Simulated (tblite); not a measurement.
**Geometry relaxation, with input and output: C$_{8}$H$_{8}$OSi (part 1 of 4)**

- system: C$_{8}$H$_{8}$OSi, SMILES C=C(C)[SiH2]C#CC#CC=O
- method: GFN2-xTB geometry optimisation, gas phase (tblite 0.8.0)

It belongs to a series of runs on one base structure; here: H on Si replaced by isopropenyl.

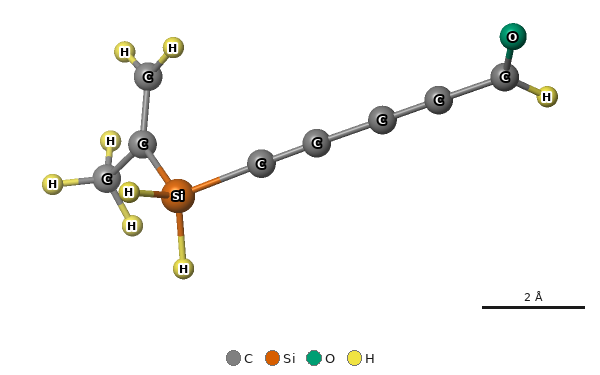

Fig. 1: The starting structure (ball-and-stick view, seen at a tilt).

## Summary

| quantity | value |
| --- | --- |
| outcome | converged |
| total energy | −729.5789 eV |
| hardware | 1 CPU thread, shared host |
| wall time | 1.4 s |
| peak memory | 0.18 GiB |

## The input
```
{"job": {"kind": "relax", "xc": "GFN2-xTB", "basis": "xTB"}, "charge": 0, "multiplicity": 1}
C     -2.218400     0.050700    -1.199400
C     -1.293600    -0.690300    -1.811600
C     -1.318700    -0.777800    -3.289600
Si     0.008800    -1.593900    -0.879200
C      0.643400    -0.579400     0.509300
C      1.077500     0.097100     1.403800
C      1.611400     0.874800     2.472200
C      2.067400     1.527600     3.408900
C      2.607700     2.303500     4.485800
O      2.177600     2.223900     5.653300
H     -2.937200     0.534100    -1.865200
H     -2.272800     0.160900    -0.113600
H     -0.308000    -0.748200    -3.709400
H     -1.917200    -1.640300    -3.603200
H     -1.871100     0.150600    -3.603900
H     -0.608600    -2.847400    -0.354300
H      1.129300    -2.020500    -1.735900
H      3.413800     2.980900     4.220200
```

The first line tells a small driver script what to run in tblite; the rest is the geometry in Å.

Launch command:
```bash
OMP_NUM_THREADS=1 python <driver script> task.json out
```

## Log
```
step      E/eV     max force
  0    -729.10701    3.723
  1    -729.20981    4.377
  2    -729.38884    0.871
  3    -729.41458    1.038
  4    -729.45298    0.602
  5    -729.47430    0.861
  6    -729.48024    1.090
  7    -729.49103    0.299
  8    -729.50201    0.359
  9    -729.51225    0.542
 10    -729.51860    0.345
 11    -729.52339    0.157
 12    -729.52736    0.321
 13    -729.53072    0.293
 14    -729.53272    0.113
 15    -729.53395    0.098
 16    -729.53496    0.150
 17    -729.53595    0.154
 18    -729.53683    0.079
 19    -729.53753    0.056
 20    -729.53809    0.087
 21    -729.53862    0.101
 22    -729.53921    0.069
 23    -729.53982    0.056
 24    -729.54032    0.048
 25    -729.54068    0.055
 26    -729.54099    0.042
 27    -729.54136    0.056
 28    -729.54187    0.064
 29    -729.54255    0.075
 30    -729.54332    0.071
 31    -729.54407    0.070
 32    -729.54481    0.071
 33    -729.54556    0.079
 34    -729.54635    0.066
 35    -729.54722    0.073
 36    -729.54820    0.078
 37    -729.54941    0.080
 38    -729.55090    0.101
 39    -729.55246    0.081
 40    -729.55368    0.066
 41    -729.55451    0.063
 42    -729.55518    0.072
 43    -729.55525    0.097
 44    -729.55618    0.068
 45    -729.55655    0.041
 46    -729.55707    0.042
 47    -729.55742    0.059
 48    -729.55805    0.076
 49    -729.55853    0.059
 50    -729.55901    0.046
 51    -729.55929    0.040
 52    -729.55964    0.048
 53    -729.56006    0.062
 54    -729.56042    0.050
 55    -729.56067    0.035
 56    -729.56088    0.036
 57    -729.56110    0.043
 58    -729.56132    0.037
 59    -729.56150    0.029
 60    -729.56161    0.019
 61    -729.56169    0.031
 62    -729.56178    0.026
 63    -729.56189    0.018
 64    -729.56194    0.013
 65    -729.56199    0.015
 66    -729.56203    0.016
 67    -729.56209    0.016
 68    -729.56214    0.016
 69    -729.56218    0.013
 70    -729.56221    0.014
 71    -729.56225    0.017
 72    -729.56232    0.025
 73    -729.56243    0.031
 74    -729.56255    0.026
 75    -729.56266    0.024
 76    -729.56274    0.024
 77    -729.56283    0.023
 78    -729.56293    0.027
 79    -729.56302    0.019
 80    -729.56308    0.016
 81    -729.56312    0.017
 82    -729.56317    0.017
 83    -729.56322    0.017
 84    -729.56327    0.023
 85    -729.56332    0.021
 86    -729.56338    0.018
 87    -729.56346    0.023
 88    -729.56356    0.023
 89    -729.56365    0.034
 90    -729.56374    0.031
 91    -729.56385    0.023
 92    -729.56397    0.025
 93    -729.56407    0.020
 94    -729.56415    0.025
 95    -729.56425    0.023
 96    -729.56442    0.029
 97    -729.56469    0.039
 98    -729.56509    0.054
 99    -729.56560    0.076
100    -729.56623    0.080
101    -729.56695    0.057
102    -729.56764    0.058
103    -729.56808    0.077
104    -729.56727    0.149
105    -729.56885    0.058
106    -729.56923    0.050
107    -729.57006    0.179
108    -729.57082    0.123
109    -729.57130    0.137
110    -729.57179    0.160
111    -729.57219    0.147
112    -729.57276    0.109
113    -729.57332    0.103
114    -729.57403    0.088
115    -729.57458    0.130
116    -729.57492    0.113
117    -729.57527    0.064
118    -729.57559    0.041
119    -729.57601    0.073
120    -729.57637    0.034
121    -729.57651    0.028
122    -729.57669    0.038
123    -729.57689    0.034
124    -729.57708    0.033
125    -729.57722    0.028
126    -729.57734    0.027
127    -729.57741    0.020
128    -729.57745    0.016
129    -729.57751    0.014
130    -729.57756    0.013
131    -729.57762    0.017
132    -729.57769    0.019
133    -729.57778    0.022
134    -729.57787    0.019
135    -729.57795    0.020
136    -729.57802    0.019
137    -729.57809    0.024
138    -729.57815    0.024
139    -729.57821    0.017
140    -729.57826    0.013
141    -729.57831    0.016
142    -729.57836    0.020
143    -729.57841    0.019
144    -729.57848    0.019
145    -729.57854    0.019
146    -729.57860    0.021
147    -729.57866    0.019
148    -729.57873    0.017
149    -729.57881    0.014
150    -729.57886    0.014
151    -729.57889    0.009
```

## Trajectory as extended XYZ (Å, eV, eV/Å), 45 of the 152 frames kept, from step=0 to step=151
```
18
Properties=species:S:1:pos:R:3:forces:R:3 step=0 energy=-729.10701
C    -2.2184    0.0507   -1.1994    0.0820  -0.1150  -0.2190
C    -1.2936   -0.6903   -1.8116   -0.5690   0.6620   0.4960
C    -1.3187   -0.7778   -3.2896   -0.6760   1.2170  -0.4750
Si    0.0088   -1.5939   -0.8792    0.4310  -1.5340   0.2420
C     0.6434   -0.5794    0.5093   -0.1770  -0.2450  -0.3820
C     1.0775    0.0971    1.4038    1.4110   2.0280   2.7850
C     1.6114    0.8748    2.4722   -0.4260  -0.5990  -0.6910
C     2.0674    1.5276    3.4089   -0.2600  -0.4840  -0.9830
C     2.6077    2.3035    4.4858   -1.7450  -0.9070   2.2860
O     2.1776    2.2239    5.6533    1.0490   0.2430  -2.5710
H    -2.9372    0.5341   -1.8652   -0.0710   0.0950   0.7690
H    -2.2728    0.1609   -0.1136   -0.1090   0.0540  -0.6450
H    -0.3080   -0.7482   -3.7094   -0.4220  -0.3100  -0.0710
H    -1.9172   -1.6403   -3.6032    0.4960   0.0980  -0.1400
H    -1.8711    0.1506   -3.6039    0.5120  -0.8850  -0.3420
H    -0.6086   -2.8474   -0.3543    0.1690   0.2800   0.0560
H     1.1293   -2.0205   -1.7359    0.0130   0.1990   0.0440
H     3.4138    2.9809    4.2202    0.2930   0.2010  -0.1580
18
Properties=species:S:1:pos:R:3:forces:R:3 step=3 energy=-729.41458
C    -2.2239    0.0535   -1.2002    0.2090  -0.1720  -0.1770
C    -1.2958   -0.6799   -1.8035   -0.0220   0.1800   0.2150
C    -1.3321   -0.7528   -3.2955    0.0120   0.0520   0.1010
Si    0.0210   -1.6315   -0.8667    0.1500   0.0060   0.3050
C     0.6540   -0.5636    0.5293    0.2320   0.2750   0.3970
C     1.0983    0.1235    1.4410   -0.1420  -0.3060  -0.3870
C     1.6032    0.8643    2.4621    0.1510   0.2600   0.4130
C     2.0634    1.5194    3.3893   -0.0920  -0.1360  -0.2710
C     2.5823    2.2828    4.4839   -0.3490  -0.1110   0.6610
O     2.1859    2.2255    5.6344    0.2560  -0.0440  -1.0050
H    -2.9441    0.5411   -1.8374   -0.2800   0.2420   0.3750
H    -2.2778    0.1637   -0.1330   -0.1180   0.0840  -0.0010
H    -0.3252   -0.7588   -3.7122   -0.1840  -0.1450  -0.0980
H    -1.8979   -1.6344   -3.6084    0.2720   0.0530  -0.0970
H    -1.8615    0.1337   -3.6246   -0.0280   0.0280  -0.4870
H    -0.6050   -2.8439   -0.3486   -0.0100  -0.1450   0.2280
H     1.1332   -2.0139   -1.7366    0.1330   0.1060  -0.0250
H     3.4132    2.9779    4.2149   -0.1900  -0.2270  -0.1480
18
Properties=species:S:1:pos:R:3:forces:R:3 step=7 energy=-729.49103
C    -2.2245    0.0544   -1.2002    0.0920  -0.0210   0.0300
C    -1.2832   -0.6700   -1.7942   -0.2030   0.2190  -0.0010
C    -1.3331   -0.7405   -3.2899    0.0830  -0.0480  -0.1330
Si    0.0355   -1.6364   -0.8376   -0.1320  -0.0160  -0.1460
C     0.6649   -0.5590    0.5413    0.0230  -0.0630  -0.0090
C     1.1070    0.1252    1.4462   -0.0100  -0.0560  -0.0480
C     1.6001    0.8651    2.4689   -0.1180  -0.1560  -0.2190
C     2.0633    1.5197    3.3808    0.0540   0.1140   0.1500
C     2.5710    2.2731    4.4735    0.0140  -0.0150  -0.0680
O     2.1819    2.2142    5.6101   -0.1230  -0.0690   0.1520
H    -2.9724    0.5663   -1.7888   -0.0420   0.0460   0.1200
H    -2.2903    0.1723   -0.1365    0.0000   0.0040   0.1760
H    -0.3408   -0.7754   -3.7248    0.1450   0.0100  -0.0540
H    -1.8673   -1.6315   -3.6181    0.0080  -0.0670   0.0420
H    -1.8606    0.1295   -3.6798    0.0340  -0.0660  -0.0880
H    -0.6025   -2.8568   -0.3201    0.0990   0.0490   0.1370
H     1.1464   -1.9984   -1.7349   -0.0020   0.1060   0.1140
H     3.3959    2.9546    4.1925    0.0780   0.0320  -0.1560
18
Properties=species:S:1:pos:R:3:forces:R:3 step=10 energy=-729.51860
C    -2.2277    0.0653   -1.1842   -0.0110   0.0400  -0.0120
C    -1.2908   -0.6462   -1.8007   -0.0390  -0.0030  -0.0340
C    -1.3223   -0.7396   -3.3041   -0.0050  -0.0070   0.0420
Si    0.0202   -1.6347   -0.8452   -0.0950   0.0530   0.0040
C     0.6697   -0.5728    0.5377   -0.0390  -0.0440  -0.0500
C     1.1088    0.1161    1.4398   -0.0090  -0.0120   0.0050
C     1.5933    0.8592    2.4633    0.1110   0.1130   0.1700
C     2.0590    1.5202    3.3765   -0.1650  -0.1950  -0.2320
C     2.5666    2.2692    4.4724   -0.0450  -0.0440  -0.0830
O     2.1669    2.1998    5.6081    0.1370   0.0840  -0.1460
H    -2.9911    0.5850   -1.7467    0.0000   0.0350   0.0300
H    -2.2942    0.1753   -0.1140    0.1080  -0.0750  -0.0110
H    -0.3244   -0.7813   -3.7379   -0.0040   0.0340   0.0850
H    -1.8521   -1.6421   -3.6157    0.0450  -0.0080   0.0640
H    -1.8540    0.1164   -3.7201    0.0450  -0.0540  -0.0310
H    -0.5860   -2.8556   -0.2845    0.0670   0.1020   0.0290
H     1.1527   -1.9743   -1.7167    0.0070   0.0440   0.0150
H     3.3967    2.9465    4.1604   -0.1070  -0.0630   0.1530
18
Properties=species:S:1:pos:R:3:forces:R:3 step=14 energy=-729.53272
C    -2.2306    0.0772   -1.1772   -0.0060  -0.0040  -0.0130
C    -1.3022   -0.6332   -1.8068    0.0170  -0.0260   0.0250
C    -1.3168   -0.7404   -3.3063   -0.0190   0.0040   0.0150
Si    0.0026   -1.6232   -0.8515    0.0700  -0.0070  -0.0040
C     0.6662   -0.5828    0.5319   -0.0500   0.0430  -0.0120
C     1.1057    0.1054    1.4329   -0.0220  -0.0210  -0.0210
C     1.5906    0.8484    2.4531   -0.0290  -0.0760  -0.0780
C     2.0437    1.5096    3.3660    0.0180   0.0380   0.0640
C     2.5580    2.2599    4.4541    0.0020   0.0110   0.0310
O     2.1739    2.2024    5.5942   -0.0540  -0.0300   0.0500
H    -3.0027    0.6043   -1.7182    0.0020   0.0490  -0.0010
H    -2.2755    0.1632   -0.1033    0.0630  -0.0260  -0.0280
H    -0.3138   -0.7788   -3.7278    0.0100   0.0040   0.0880
H    -1.8355   -1.6525   -3.6032    0.0310  -0.0370   0.0080
H    -1.8447    0.1017   -3.7492   -0.0320   0.0150  -0.0050
H    -0.5672   -2.8390   -0.2578   -0.0280   0.0110   0.0030
H     1.1539   -1.9512   -1.7029   -0.0240   0.0230  -0.0370
H     3.3855    2.9353    4.1604    0.0520   0.0280  -0.0850
18
Properties=species:S:1:pos:R:3:forces:R:3 step=17 energy=-729.53595
C    -2.2311    0.0788   -1.1784    0.0230  -0.0050   0.0110
C    -1.3040   -0.6345   -1.8058   -0.0270   0.0100  -0.0190
C    -1.3182   -0.7408   -3.3038    0.0080  -0.0140  -0.0080
Si    0.0050   -1.6215   -0.8540   -0.0470  -0.0340  -0.0190
C     0.6574   -0.5795    0.5276   -0.0280   0.0330  -0.0120
C     1.1024    0.1016    1.4301    0.0130   0.0290   0.0350
C     1.5909    0.8423    2.4492    0.0480   0.0770   0.1250
C     2.0390    1.5067    3.3655   -0.0210  -0.0430  -0.0520
C     2.5563    2.2592    4.4534    0.0020  -0.0020  -0.0030
O     2.1720    2.2016    5.5941   -0.0050  -0.0050  -0.0350
H    -3.0027    0.6137   -1.7147    0.0360   0.0100   0.0250
H    -2.2618    0.1564   -0.1048   -0.0020   0.0220   0.0270
H    -0.3105   -0.7764   -3.7122    0.0170   0.0090   0.0190
H    -1.8284   -1.6590   -3.5987    0.0280  -0.0080  -0.0110
H    -1.8466    0.0996   -3.7526   -0.0140  -0.0350   0.0220
H    -0.5670   -2.8327   -0.2539   -0.0220  -0.0080  -0.0050
H     1.1516   -1.9445   -1.7069    0.0280   0.0020  -0.0690
H     3.3868    2.9353    4.1541   -0.0380  -0.0370  -0.0330
18
Properties=species:S:1:pos:R:3:forces:R:3 step=21 energy=-729.53862
C    -2.2282    0.0819   -1.1739    0.0150   0.0140   0.0240
C    -1.3089   -0.6350   -1.8071    0.0140  -0.0250   0.0310
C    -1.3168   -0.7439   -3.3031    0.0100  -0.0130   0.0120
Si    0.0020   -1.6227   -0.8585    0.0340   0.0190   0.0220
C     0.6462   -0.5690    0.5238    0.0040   0.0030  -0.0100
C     1.1001    0.1011    1.4310   -0.0230  -0.0100  -0.0270
C     1.5906    0.8387    2.4522   -0.0530  -0.0500  -0.0700
C     2.0363    1.5038    3.3660    0.0150   0.0040   0.0240
C     2.5539    2.2566    4.4498   -0.0090  -0.0080  -0.0010
O     2.1689    2.2002    5.5898    0.0140   0.0260   0.0250
H    -2.9973    0.6265   -1.7025    0.0160   0.0100   0.0090
H    -2.2503    0.1554   -0.0996   -0.0110   0.0260   0.0200
H    -0.3033   -0.7721   -3.6971    0.0040   0.0230  -0.0320
H    -1.8144   -1.6683   -3.5976    0.0190  -0.0200  -0.0230
H    -1.8508    0.0896   -3.7561   -0.0110  -0.0190   0.0010
H    -0.5702   -2.8297   -0.2486    0.0010  -0.0050  -0.0250
H     1.1518   -1.9352   -1.7207   -0.0500   0.0080   0.0080
H     3.3816    2.9284    4.1406    0.0110   0.0170   0.0130
18
Properties=species:S:1:pos:R:3:forces:R:3 step=24 energy=-729.54032
C    -2.2218    0.0856   -1.1669    0.0040  -0.0010  -0.0170
C    -1.3113   -0.6400   -1.8037    0.0130   0.0140   0.0160
C    -1.3138   -0.7494   -3.3005   -0.0160   0.0090   0.0150
Si    0.0025   -1.6217   -0.8591   -0.0050  -0.0440   0.0080
C     0.6384   -0.5610    0.5182    0.0120  -0.0380  -0.0240
C     1.0950    0.1012    1.4290   -0.0160   0.0040  -0.0100
C     1.5851    0.8345    2.4515    0.0020   0.0330   0.0320
C     2.0350    1.4980    3.3657   -0.0280  -0.0380  -0.0100
C     2.5517    2.2540    4.4475    0.0130   0.0140   0.0190
O     2.1711    2.2053    5.5894   -0.0130  -0.0040   0.0090
H    -2.9874    0.6351   -1.6950   -0.0030   0.0180   0.0030
H    -2.2453    0.1607   -0.0918    0.0130   0.0110  -0.0160
H    -0.2981   -0.7637   -3.6928   -0.0350   0.0150  -0.0070
H    -1.8019   -1.6774   -3.6016    0.0420  -0.0120   0.0050
H    -1.8562    0.0784   -3.7535   -0.0140   0.0000  -0.0060
H    -0.5734   -2.8293   -0.2525    0.0230  -0.0020  -0.0180
H     1.1438   -1.9296   -1.7317   -0.0190  -0.0030   0.0150
H     3.3779    2.9258    4.1362    0.0280   0.0240  -0.0140
18
Properties=species:S:1:pos:R:3:forces:R:3 step=27 energy=-729.54136
C    -2.2183    0.0888   -1.1641   -0.0070   0.0160  -0.0030
C    -1.3108   -0.6405   -1.8005   -0.0130   0.0130  -0.0300
C    -1.3139   -0.7510   -3.2976   -0.0030   0.0060  -0.0140
Si    0.0018   -1.6257   -0.8587   -0.0270   0.0150  -0.0200
C     0.6371   -0.5611    0.5138    0.0310  -0.0130   0.0290
C     1.0898    0.1016    1.4265   -0.0050   0.0140   0.0180
C     1.5797    0.8338    2.4513   -0.0110   0.0060  -0.0080
C     2.0322    1.4923    3.3677    0.0060   0.0160   0.0290
C     2.5515    2.2536    4.4473    0.0000  -0.0060  -0.0180
O     2.1709    2.2076    5.5894    0.0120   0.0080  -0.0200
H    -2.9829    0.6433   -1.6886    0.0060   0.0060  -0.0140
H    -2.2408    0.1656   -0.0892    0.0210   0.0040  -0.0080
H    -0.2994   -0.7568   -3.6919    0.0020   0.0260   0.0060
H    -1.7882   -1.6848   -3.6027    0.0110  -0.0100   0.0310
H    -1.8615    0.0712   -3.7546   -0.0300  -0.0040   0.0150
H    -0.5719   -2.8313   -0.2552    0.0010  -0.0550   0.0110
H     1.1376   -1.9264   -1.7357    0.0280  -0.0230  -0.0110
H     3.3783    2.9262    4.1312   -0.0230  -0.0190   0.0080
```

Hardware: one thread of Arm Neoverse V1. The machine was shared with other jobs.
